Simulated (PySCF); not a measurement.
## Run report: AlCl, frequency calculation

System: AlCl.
Method: RKS PBE0-D4/def2-TZVP, density fitting (PySCF 2.14.0).

The geometry comes from this level: PBE0-D4/def2-TZVP.

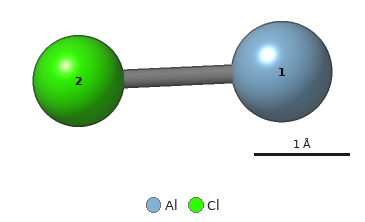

The structure (ball-and-stick view, seen at a tilt; atoms are numbered from 1 in the order of the input). Sticks mark near contacts.

**Input file**
```python
import json, numpy as np
from pyscf import gto, scf, dft, mp, cc
EV, BOHR = 27.211386245988, 0.529177210903
mol = gto.M(atom="""
Al -1.247115 -2.272998 0.694986
Cl 0.296688 -2.041345 2.167578
""", basis="def2-tzvp", charge=0, spin=0, max_memory=7225, verbose=0)
def mean_field(mol, dm=None):
    mf = dft.RKS(mol, xc="pbe0").density_fit()
    mf.conv_tol = 1e-9; mf.grids.level = 4
    mf.kernel(dm0=dm)
    if not mf.converged: mf = mf.newton().run(mf.mo_coeff, mf.mo_occ)
    assert mf.converged
    return mf
def d4(mol):
    from pyscf.dispersion.dftd4 import DFTD4Dispersion
    real = gto.M(atom=[(mol.atom_pure_symbol(i), mol.atom_coord(i)) for i in range(2)], unit='B', charge=mol.charge, spin=None, basis='def2-svp', verbose=0)
    r = DFTD4Dispersion(real, xc="pbe0", atm=True).get_dispersion(grad=True); return r["energy"], r["gradient"]
def energy_and_gradient(mol, dm=None):
    mf = mean_field(mol, dm); e, g = d4(mol)
    return mf, (mf.e_tot + e) * EV, (mf.nuc_grad_method().kernel()[:2] + g) * EV / BOHR
out = {}
from pyscf.hessian import thermo
mf = mean_field(mol); n = mol.natm; h = mf.Hessian().kernel(); x0 = mol.atom_coords()
for i in range(n):
    for a in range(3):
        g = []
        for s in (1, -1):
            x = x0.copy(); x[i, a] += s * 0.005; g.append(d4(mol.set_geom_(x, unit='B', inplace=False))[1])
        h[i, :, a, :] += (g[0] - g[1]) / 0.01
for i in range(n): h[i, i] -= h[i].sum(0)  # translational sum rule: the analytic Hessian lacks the grid's response
w = thermo.harmonic_analysis(mol, h, imaginary_freq=False)['freq_wavenumber']; r = w[w > 0] * 1.239842e-4; T = [298.15, 498.15, 698.15, 898.15]
print("Vibrations: " + " ".join(f"{a:.2f}" for a in w) + f" cm⁻¹, zero-point energy {r.sum() / 2:.6f} eV")
A = [r.sum() / 2 + 8.617333e-5 * t * np.log(1 - np.exp(-r / 8.617333e-5 / t)).sum() for t in T]
out.update(energy=(mf.e_tot + d4(mol)[0]) * EV, converged=True, hessian=(h.transpose(0, 2, 1, 3).reshape(3 * n, -1) * EV / BOHR**2).round(5).tolist(), temperatures=T, free_energy=A)
out['s2'] = mf.spin_square()[0]; out['nelec'] = mol.nelec
print(f"Total energy {out['energy']:.6f} eV, <S^2> {out['s2']:.4f}")
json.dump(out, open("out.json", "w"), default=float)
```

Command:
```bash
OMP_NUM_THREADS=4 python run.py
```

**Output**
```
Vibrations: 472.93 cm⁻¹, zero-point energy 0.029318 eV
Total energy -19114.293506 eV, <S^2> 0.0000
```

**Summary**

```csv
quantity,value
outcome,converged
total energy,−19114.2935 eV
hardware,"4 threads of INTEL XEON PLATINUM @ 2.10GHz, 23 GiB of memory available, shared host"
wall time,7.8 s (CPU time 23 s)
peak memory,0.91 GiB
```

Hardware used: 4 threads of Intel Xeon Platinum 8581C. The machine was shared with other jobs.
